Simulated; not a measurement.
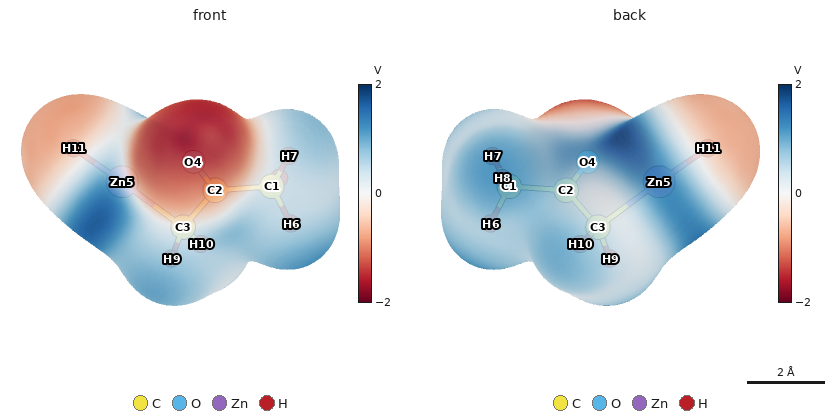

Figure 1: C3H6OZn. The electrostatic potential painted on the density surface at 0.002 e/bohr³, seen from the front and from behind; the colour scale runs from red (negative) to blue (positive).

Geometry: PBE-D3(BJ)/def2-SVP.

These are results of an electronic-structure code, isolated molecule in a Gaussian basis; Kohn-Sham density functional theory, functional PBE0, not measurements.

```xyz
11

C    -0.0593    0.8984    0.1718
C    -0.0260   -0.6046    0.3283
C    -1.1825   -1.4397   -0.0964
O     0.9514   -1.1735    0.8494
Zn   -0.8872   -2.7901    1.3398
H    -0.1808    1.1705   -0.8972
H     0.8630    1.3515    0.5788
H    -0.9446    1.3102    0.7005
H    -0.8959   -2.0041   -1.0120
H    -2.1314   -0.9052   -0.2896
H    -0.7359   -3.8623    2.4428
```

> Where is the surface potential most negative and most positive?

The most negative region (about −1.6 V, or −37 kcal/mol for a unit charge) lies over O4, the most positive (about +1.7 V, or +39 kcal/mol for a unit charge) over Zn5. O4 is a likely acceptor of a hydrogen bond.

Cost: the run behind this (11 atoms in its input) took 13 s (wall time) on 2 threads of Arm Neoverse V1. Command: `dft run input.yaml --threads 2 --pin off --max-ram 4350MiB --events-out events.jsonl --progress --plain --runs-dir runs`. The host was shared, and the program was a development build.
